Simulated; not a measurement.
# Scatterers in a linear Pt chain, part 2 of 6

Wanted: T(E), conductance and thermopower of the chain with each of a few defects.

DFT PBE, plane waves, PAW; relaxation of a chain's period (the session's first sound run).

So far. Step 2 (Relaxation of atoms and period): The cell's length comes to 2.352 Å with no moment.

## Step 3: Bands of the perfect wire

This step: DFT PBE, plane waves, PAW; channels and complex bands of a perfect chain.

At the relaxed period the Bloch states of the perfect chain are found at each energy: those that move forward count the open channels, and those that decay describe how a disturbance dies away inside the wire itself. An energy step of 0.035 eV is under the 0.039 eV that the program asks for its thermal average at 300 K.

File input.yaml:

```yaml
crystal:
  lattice:
    - [7.5, 0.0, 0.0]
    - [0.0, 7.5, 0.0]
    - [0.0, 0.0, 2.3515161848]
  atoms:
    - { symbol: Pt, position: [0.5, 0.5, 0.0] }
kpoints:
  mp_grid: { grid: [1, 1, 35] }
scf:
  occupations: { method: fermi_dirac, width: 0.05 }
hamiltonian:
  xc: pbe
output:
  transmission:
    e_range: [-2, 2]
    de: 0.035
    kmesh: [1, 1]
    reduced_basis: true
    leads: [[0, 0]]
```

Launch:

```console
$ dft run input.yaml --threads 4 --pin off --max-ram 8192MiB --backend cpu --events-out ev --progress --plain --runs-dir out
```

Numbers of over 12 decimals in the logs are rounded to 6 here.

Output:

```text
[...]
Crystal: 1 atoms, lattice volume = 132.273 Å³
Basis set: ecut = 420 eV, 2583 PW (Γ)
Bands: 13, of which v1, the nominal top of the filled ones, is band 9 counted from 1 (8 counted from 0)
Symmetry: 16 space group operations
[...]
k-points: 18 of 35
[...]
SCF iter   1: F=—  HF=-12520.418132 eV  |F-HF|=—  |Δ(HF+E_count)|=         —  Δρ=6.11e-3  dr2=2.49e-2  ethr=1.77e-3  ⟨swp⟩=5.9  Hψ=1342  notcnv=0
[...]
SCF iter   6: F=-12520.422382 eV  HF=-12520.422382 eV  |F-HF|=4.77e-9  |Δ(HF+E_count)|=   2.02e-7  Δρ=2.83e-6  dr2=1.14e-8  ethr=5.56e-10  ⟨swp⟩=3.6  Hψ=888  notcnv=0
SCF 1 converged in 6 iterations: F = -12520.422382 eV  dr2 = 1.14e-8
[...]
transmission: 3 of 18 steps passed
transmission: 6 of 18 steps passed
[...]
transmission: 18 of 18 steps passed
SCF converged after 6 iterations
Free energy (F): -12520.422382 eV
[...]
Internal energy: -12520.413463 eV  (E = F + TS)
E sigma→0 (E₀):  -12520.417922 eV
Entropy (-TS):   -0.008919 eV (-8.919 meV/atom)
Fermi energy:    -2.840839 eV
[...]
--- Band table (eV; the first three rows and the last of 18) ---
  k-point 0: bands = [... 5 lower, -4.5981, -4.4214, -4.4169, -1.9182, -1.9182, 0.7722, 0.7722, 2.7580]
  k-point 1: bands = [... 5 lower, -4.5822, -4.4132, -4.4087, -2.0100, -2.0100, 0.8471, 0.8471, 2.7793]
  k-point 2: bands = [... 5 lower, -4.5347, -4.3887, -4.3844, -2.2584, -2.2584, 1.0470, 1.0470, 2.8434]
  k-point 17: bands = [... 5 lower, -6.9698, -3.2877, -3.2868, -2.4869, 2.2821, 6.5240, 7.5659, 7.5659]
--- Transmission ---
  basis      : 497 plane waves across, 3 finite elements along
  points     : 1, standing for a mesh of 1 x 1
  filling    : by the input's occupations and mesh, since the crystals that have channels conduct as metals do. If one of these is a semiconductor, that mesh has misplaced its level
  energies   : 115 from -2.000000 to 1.990000 eV about the Fermi level, 0.035000 eV apart; the leads are filled to 0.000000 eV, and channels, transmission and decay are at -0.005000 eV
  crystal 0  : Pt1, at the sites [0, 0], period 2.3515 Å: whole cells are its period
    offset         : up to 0.0000 Å between an atom of the period and one for which it stands
    filled         : 24.9 meV under the level at which it is neutral
    channels       : 4.000000e0 a spin
    conductance    : 5.5098e14 S/m² at 300 K; may be off by some 0.0 % by where its bands' edges are placed, 0.0 % from the distance to neutral
```

Wall time 2.9 s (4 threads of AMD EPYC 9R45, shared host); peak memory 0.48 GiB; 9.6 s of CPU time.

Numbers from this step:

```yaml
energy_at_zero_smearing: -12520.4179 eV
channels_at_the_energy_nearest_the_fermi_level_one_spin: 4
conductance_of_the_lead_as_this_run_defines_it: 4.000 G₀
band_gap: 0 eV
```

Open channels of the lead, one spin against energy, zero at the Fermi level:

```csv
energy (eV),"open channels of the lead, one spin"
-2.0000,3
-1.7550,4
-1.5100,6
-1.2650,6
-0.9850,6
-0.7400,6
-0.4950,6
-0.2500,4
-0.0050,4
0.2400,4
0.4850,3
0.7650,3
1.0100,1
1.2550,1
1.5000,1
1.7450,1
```

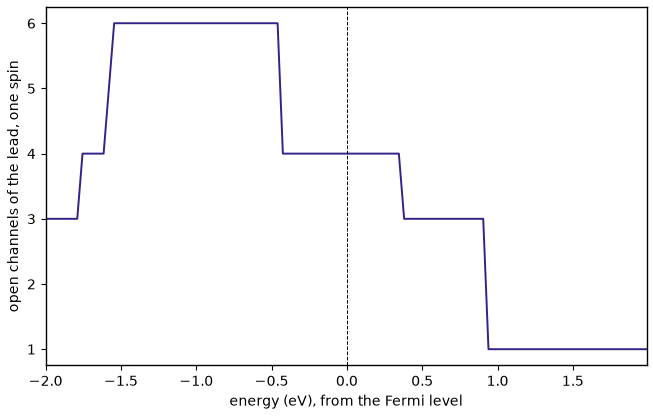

Open channels of the lead, one spin, plotted against energy.

The slowest values at each energy, most degenerate partners merged, listed up to 1.5 1/Å. The Im kz of the slowest decaying states by energy, zero at the Fermi level:

```csv
energy (eV),decay 1 (Å⁻¹),decay 2 (Å⁻¹),decay 3 (Å⁻¹),decay 4 (Å⁻¹)
-2.0000,0.297,0.522,0.526,1.42
-1.7550,0.345,0.350,1.40,1.41
-1.5100,1.38,1.39,-,-
-1.2650,1.35,1.36,-,-
-0.9850,1.33,1.33,1.48,-
-0.7400,1.30,1.31,1.46,-
-0.4950,1.28,1.28,1.44,-
-0.2500,0.321,0.321,1.26,1.26
-0.0050,0.465,0.465,1.23,1.23
0.2400,0.561,0.561,1.20,1.21
0.4850,0.151,0.633,0.633,1.18
0.7650,0.268,0.698,0.698,1.14
1.0100,0.0724,0.335,0.745,0.745
1.2550,0.135,0.387,0.784,0.784
1.5000,0.170,0.429,0.818,0.818
1.7450,0.192,0.464,0.848,0.848
```

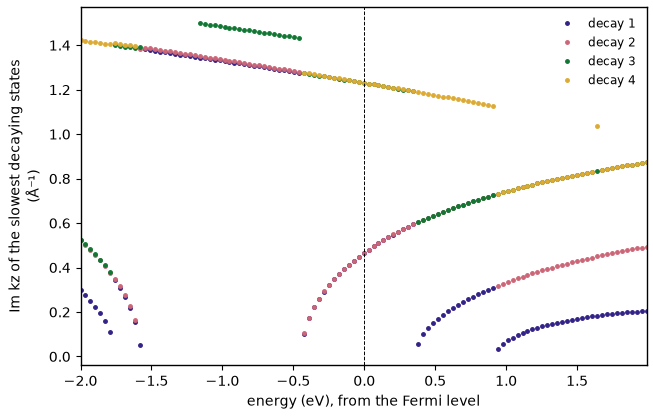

Im kz of the slowest decaying states, plotted against energy.

By hand: the program gives 5.5098 × 10^14 S/m² over the cell's cross-section of 56.25 Å² = 5.625 × 10^-19 m², so one cell conducts 3.099 × 10^-4 S. Divided by G0 = 2e²/h = 7.748 × 10^-5 S this is 4.00 G0, a resistance of 3.23 kΩ.

At the computed energy nearest the Fermi level there are 4 channels a spin, and the thermal average gives 4.00 G₀.

## Step 4: Relaxation of the scattering region, 15 atoms, defect HH set into the chain

This step: DFT PBE, plane waves, PAW; relaxation of a junction in a chain, ends held.

System of this step: linear Pt chain, HH set into the chain. The cell holds 15 atoms: 13 Pt and 2 H. Cell: a = 7.500 Å, b = 7.500 Å, c = 32.063 Å, α = 90.0°, β = 90.0°, γ = 90.0°. Regions: held atoms, 7 atoms (7 Pt); free atoms, 8 atoms (6 Pt and 2 H). Vacuum lies along a and b. The structure's axis is c.

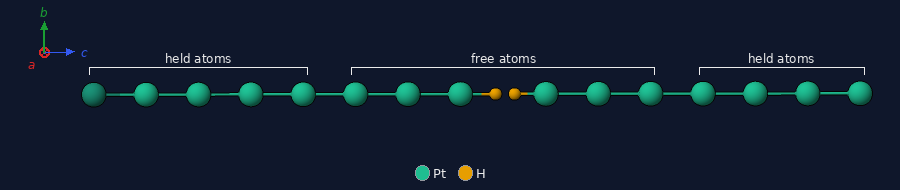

The cell of this step (platinum teal, hydrogen orange). Some periodic images of atoms are drawn too.

8 atoms at the defect are free to relax, while 7 stay where the perfect chain has them, so that the ends still repeat as a lead.

File input.yaml:

```yaml
crystal:
  lattice:
    - [7.5, 0.0, 0.0]
    - [0.0, 7.5, 0.0]
    - [0.0, 0.0, 32.0631104026]
  atoms:
    - { symbol: Pt, position: [0.5, 0.5, 0.0] }
    - { symbol: Pt, position: [0.5, 0.5, 0.073340239] }
    - { symbol: Pt, position: [0.5, 0.5, 0.146680478] }
    - { symbol: Pt, position: [0.5, 0.5, 0.220020717] }
    - { symbol: Pt, position: [0.5, 0.5, 0.293360957] }
    - { symbol: Pt, position: [0.5, 0.5, 0.366701196] }
    - { symbol: Pt, position: [0.5, 0.5, 0.440041435] }
    - { symbol: Pt, position: [0.5, 0.5, 0.559958565] }
    - { symbol: Pt, position: [0.5, 0.5, 0.633298804] }
    - { symbol: Pt, position: [0.5, 0.5, 0.706639043] }
    - { symbol: Pt, position: [0.5, 0.5, 0.779979283] }
    - { symbol: Pt, position: [0.5, 0.5, 0.853319522] }
    - { symbol: Pt, position: [0.5, 0.5, 0.926659761] }
    - { symbol: H, position: [0.5, 0.5, 0.489521974] }
    - { symbol: H, position: [0.5, 0.5, 0.516032191] }
kpoints:
  mp_grid: { grid: [1, 1, 2] }
scf:
  occupations: { method: fermi_dirac, width: 0.05 }
hamiltonian:
  xc: pbe
relax:
  constraints: [{ sites: [0, 1, 2, 3, 10, 11, 12] }]
  f_tol: 0.03
  max_steps: 40
```

Output:

```text
[...]
Crystal: 15 atoms, lattice volume = 1803.550 Å³
Basis set: ecut = 420 eV, 35395 PW (Γ), exchange–correlation on 108×108×432 points (8 copies of the dense FFT grid, shifted against one another)
Bands: 142, of which v1, the nominal top of the filled ones, is band 118 counted from 1 (117 counted from 0)
Symmetry: 8 space group operations
[...]
k-points: 2
[...]
SCF iter   1: F=—  HF=-162794.773936 eV  |F-HF|=—  |Δ(HF+E_count)|=         —  Δρ=7.72e-3  dr2=4.25e0  ethr=1.77e-3  ⟨swp⟩=7.0  Hψ=999  notcnv=0  defer=8
[...]
SCF iter  10: F=-162794.748841 eV  HF=-162794.748851 eV  |F-HF|=9.86e-6  |Δ(HF+E_count)|=   1.46e-6  Δρ=1.60e-5  dr2=1.20e-5  ethr=9.53e-9  ⟨swp⟩=4.0  Hψ=852  notcnv=0
SCF 1 converged in 10 iterations: F = -162794.748841 eV  dr2 = 1.20e-5
[...]
relax step   1: F+E_penalty+E_count = -162794.74884067 eV  Δ(F+E_penalty+E_count) = +0.000e0 eV  max|allowed force component| = 4.903e0 eV/Å  Δτ_max = 0.0000 Å  (10 SCF iters, dr2 threshold 2.25e-5 eV, accepted)
[...]
SCF iter   9: F=-162795.380202 eV  HF=-162795.380277 eV  |F-HF|=7.50e-5  |Δ(HF+E_count)|=   1.33e-5  Δρ=4.77e-5  dr2=9.12e-5  ethr=4.24e-8  ⟨swp⟩=3.0  Hψ=912  notcnv=0
SCF 2 converged in 9 iterations: F = -162795.380202 eV  dr2 = 9.12e-5
[...]
relax step   2: F+E_penalty+E_count = -162795.38020237 eV  Δ(F+E_penalty+E_count) = -6.314e-1 eV  max|allowed force component| = 1.899e0 eV/Å  Δτ_max = 0.1589 Å  (9 SCF iters, dr2 threshold 1.00e-4 eV, accepted)
SCF iter   1: F=—  HF=-162795.495383 eV  |F-HF|=—  |Δ(HF+E_count)|=         —  Δρ=3.21e-3  dr2=9.08e-1  ethr=4.81e-4  ⟨swp⟩=4.0  Hψ=555  notcnv=0  defer=15
[...]
SCF iter   8: F=-162795.467138 eV  HF=-162795.467175 eV  |F-HF|=3.63e-5  |Δ(HF+E_count)|=   1.04e-5  Δρ=2.93e-5  dr2=4.60e-5  ethr=4.24e-8  ⟨swp⟩=3.0  Hψ=793  notcnv=0
SCF 3 converged in 8 iterations: F = -162795.467138 eV  dr2 = 4.60e-5
relax step   3: F+E_penalty+E_count = -162795.46713825 eV  Δ(F+E_penalty+E_count) = -8.694e-2 eV  max|allowed force component| = 5.633e-1 eV/Å  Δτ_max = 0.0375 Å  (8 SCF iters, dr2 threshold 1.00e-4 eV, accepted)
[...]
relax step   4: F+E_penalty+E_count = -162795.47701603 eV  Δ(F+E_penalty+E_count) = -9.878e-3 eV  max|allowed force component| = 1.192e-1 eV/Å  Δτ_max = 0.0260 Å  (8 SCF iters, dr2 threshold 2.79e-5 eV, accepted)
SCF iter   1: F=—  HF=-162795.478861 eV  |F-HF|=—  |Δ(HF+E_count)|=         —  Δρ=1.58e-4  dr2=3.91e-4  ethr=1.52e-5  ⟨swp⟩=2.0  Hψ=425  notcnv=0  defer=15
[...]
SCF iter   8: F=-162795.477497 eV  HF=-162795.477497 eV  |F-HF|=2.02e-8  |Δ(HF+E_count)|=   8.57e-8  Δρ=1.11e-6  dr2=4.80e-8  ethr=4.24e-11  ⟨swp⟩=4.0  Hψ=866  notcnv=0
SCF 5 converged in 8 iterations: F = -162795.477497 eV  dr2 = 4.80e-8
[...]
relax step   5: F+E_penalty+E_count = -162795.47749744 eV  Δ(F+E_penalty+E_count) = -4.814e-4 eV  max|allowed force component| = 1.435e-3 eV/Å  Δτ_max = 0.0042 Å  (8 SCF iters, accepted)
SCF converged after 8 iterations
Free energy (F): -162795.477497 eV
[...]
Internal energy: -162795.258385 eV  (E = F + TS)
E sigma→0 (E₀):  -162795.367941 eV
Entropy (-TS):   -0.219113 eV (-14.608 meV/atom)
Fermi energy:    -2.837845 eV
[...]
--- Forces (eV/Å), atoms counted from 1 ---
  atom   1  Pt    -0.00000000     0.00000000     0.00001344
  atom   2  Pt    -0.00000000     0.00000000    -0.24512523
  atom   3  Pt    -0.00000000     0.00000000     0.03514548
  atom   4  Pt    -0.00000000     0.00000000    -0.70784195
  atom   5  Pt     0.00000000     0.00000000    -0.00088433
  atom   6  Pt    -0.00000000     0.00000000    -0.00143533
  atom   7  Pt    -0.00000000     0.00000000     0.00120391
  atom   8  Pt    -0.00000000     0.00000000     0.00069153
  atom   9  Pt    -0.00000000     0.00000000    -0.00010974
  atom  10  Pt     0.00000000     0.00000000    -0.00048487
  atom  11  Pt    -0.00000000     0.00000000     0.70825393
  atom  12  Pt     0.00000000     0.00000000    -0.03520793
  atom  13  Pt    -0.00000000     0.00000000     0.24510452
  atom  14  H     -0.00000000     0.00000000     0.00100107
  atom  15  H     -0.00000000     0.00000000    -0.00032388
  max |Σ_I F_I| component: 6.25e-7 eV/Å
--- Relaxed structure (5 steps of the walk, 5 accepted, 0 SCFs on fresh bases) ---
  F+E_penalty+E_count = -162795.47749744 eV   max|allowed force component| = 1.435e-3 eV/Å
  atoms:
    - { symbol: Pt, position: [0.5, 0.5, 0.0] }
    - { symbol: Pt, position: [0.5, 0.5, 0.073340239] }
    - { symbol: Pt, position: [0.5, 0.5, 0.146680478] }
    - { symbol: Pt, position: [0.5, 0.5, 0.220020717] }
    - { symbol: Pt, position: [0.5, 0.5, 0.291265] }
    - { symbol: Pt, position: [0.5, 0.5, 0.362314] }
    - { symbol: Pt, position: [0.5, 0.5, 0.434630] }
    - { symbol: Pt, position: [0.5, 0.5, 0.565365] }
    - { symbol: Pt, position: [0.5, 0.5, 0.637685] }
    - { symbol: Pt, position: [0.5, 0.5, 0.708736] }
    - { symbol: Pt, position: [0.5, 0.5, 0.779979283] }
    - { symbol: Pt, position: [0.5, 0.5, 0.853319522] }
    - { symbol: Pt, position: [0.5, 0.5, 0.926659761] }
    - { symbol: H, position: [0.5, 0.5, 0.486609] }
    - { symbol: H, position: [0.5, 0.5, 0.513385] }
```

The job ended after 15 s (4 threads; peak memory 2.5 GiB; 57 s of CPU time).

Step by step:

```csv
step,energy less that of the first step (eV),largest force component (eV/Å)
1,0.0000,4.9026
2,-0.6314,1.8993
3,-0.7183,0.5633
4,-0.7282,0.1192
5,-0.7287,0.0014
```

The run keeps the 8 symmetry operations that it works with, so distortions that break them were not tested.

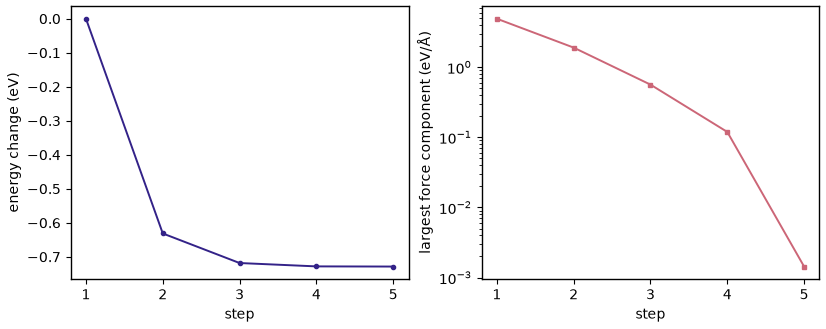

Energy and largest force along the relaxation.

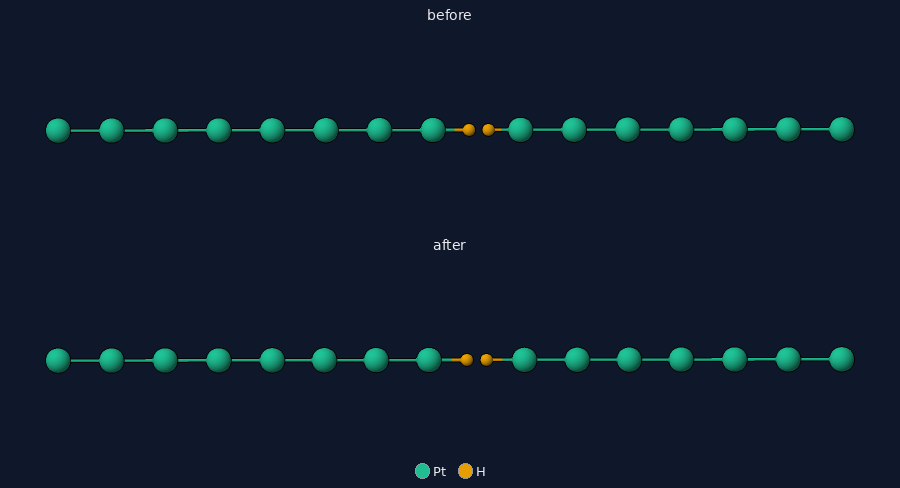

The structure before and after the relaxation, drawn at the same scale.

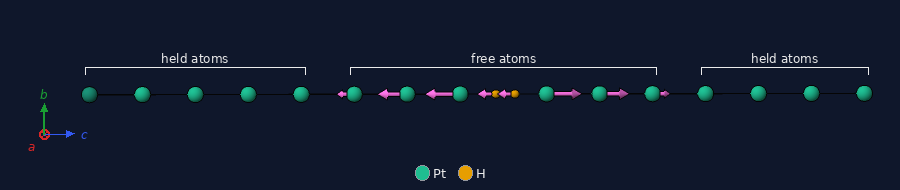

Displacements in the relaxation, exaggerated; the longest in the cell stands for 0.17 Å. Some periodic images of atoms are drawn too.

The atoms that moved most (Å):

```csv
atom,dx,dy,dz,length
Pt7,0.000,0.000,-0.174,0.174
Pt8,0.000,0.000,0.173,0.173
Pt6,0.000,0.000,-0.141,0.141
Pt9,0.000,0.000,0.141,0.141
H14,0.000,0.000,-0.093,0.093
H15,0.000,0.000,-0.085,0.085
Pt10,0.000,0.000,0.067,0.067
Pt5,0.000,0.000,-0.067,0.067
```

This step gave:

```yaml
energy_at_zero_smearing: -162795.3679 eV
```

The largest force component on a free atom ends at 0.001 eV/Å, under the limit of 0.03. The first H ends nearest to Pt at 1.67 Å.

[end of part 2 of 6]

[Logs are printed without paths, hosts, clocks, repeated set-up lines and the standing remarks that a program may print on its own settings, such as how far it seeks lower states.]

[Hosts, paths, dates, database ids (printed as entryN), source tags and the programs' standing remarks are cut or masked in the printed files.]
